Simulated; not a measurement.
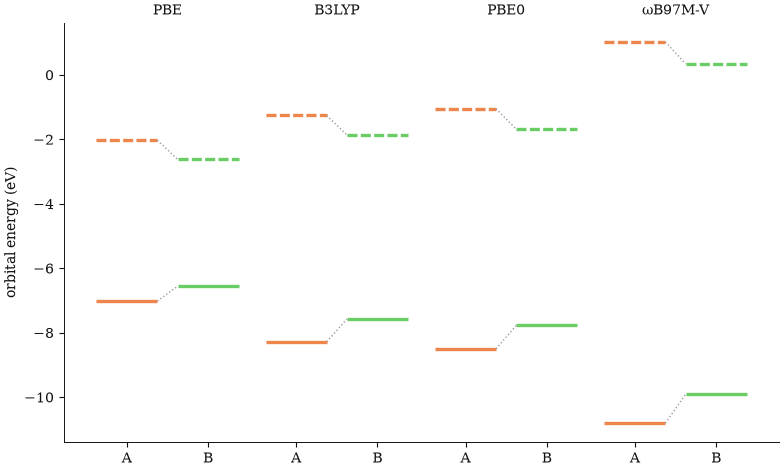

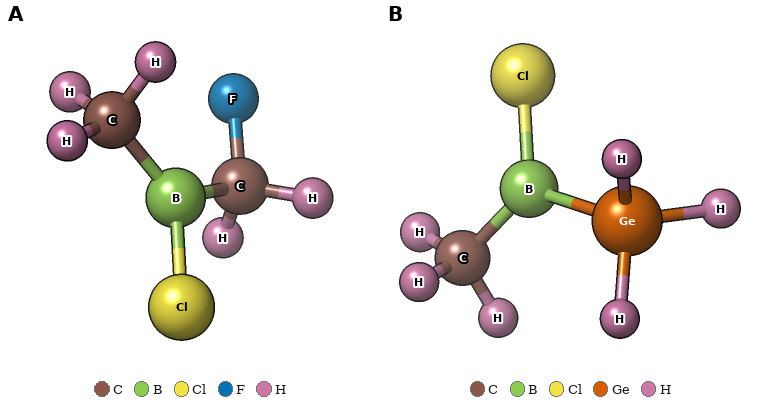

One change: A, C₂H₅BClF (SMILES CB(Cl)CF), becomes B, CH₆BClGe (SMILES C[B](Cl)[GeH3]). CH₂F (bound through C) on B is replaced by GeH₃. HOMO (solid) and LUMO (dashed) computed in def2-TZVPP at PBE0-D4/def2-TZVP geometries, both minima by their frequencies, gas phase. Empty levels above zero depend strongly on the basis.

### What does the change do to HOMO and LUMO?

PBE: the HOMO rises by 0.46 eV, the LUMO falls by 0.59 eV, and the separation goes from 4.99 to 3.94 eV. B3LYP: the HOMO rises by 0.71 eV, the LUMO falls by 0.61 eV, and the separation goes from 7.02 to 5.71 eV. PBE0: the HOMO rises by 0.73 eV, the LUMO falls by 0.64 eV, and the separation goes from 7.45 to 6.08 eV. ωB97M-V: the HOMO rises by 0.90 eV, the LUMO falls by 0.68 eV, and the separation goes from 11.83 to 10.25 eV.

### Do the functionals agree on the effect?

They agree on the direction for both levels; the HOMO shift lies between 0.46 and 0.90 eV and the LUMO shift between −0.68 and −0.59 eV, while the separations themselves differ by up to 6.8 eV between functionals.

Note: one conformer of each flexible molecule.
